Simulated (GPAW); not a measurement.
# Where the electrons go in TaS₂

TaS₂, trigonal, space group P3̄m1 (No. 164), a = 3.398 Å and c = 6.731 Å. Plotted is the PBE density from GPAW (a 450 eV cutoff and 6 × 6 × 3 k-points) minus the superposed densities of free spherical atoms, in a plane that holds the shortest Ta–S distance. The cell and the atoms were relaxed with PBE first. Red marks more electrons than in the free atoms, blue fewer; grey discs hide the 0.65 Å about each nucleus in or near the plane.

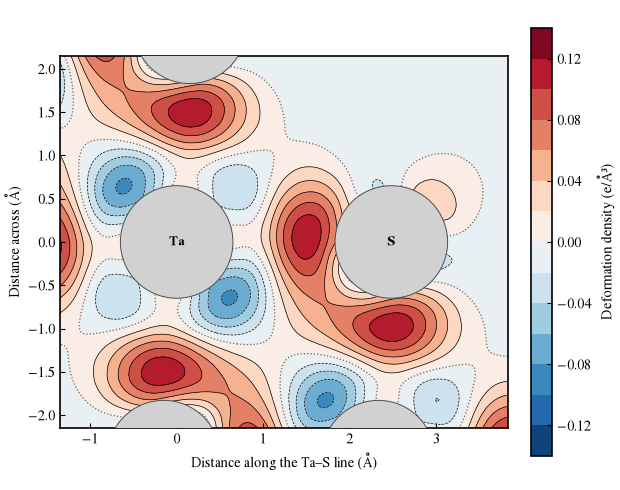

Ta and S are 2.48 Å apart. Along the line between them the deformation density peaks 0.99 Å from S, at 0.123 e/Å³; halfway it is 0.087 e/Å³. This pile-up between the nuclei is the sign of a covalent bond. Counted over the region closer to an atom than to any other, the charges are S −0.17 e and Ta +0.33 e (positive where electrons were lost). Charges counted in this way are much smaller than oxidation numbers.

Unless a measurement is named, the values are calculated.

The run (GPAW, SCF and density, PBE, TaS2, 3 atoms, k-mesh 6×6×3, cutoff 450 eV) took 5.3 s on 4 MPI ranks of Arm Neoverse V2, shared host.
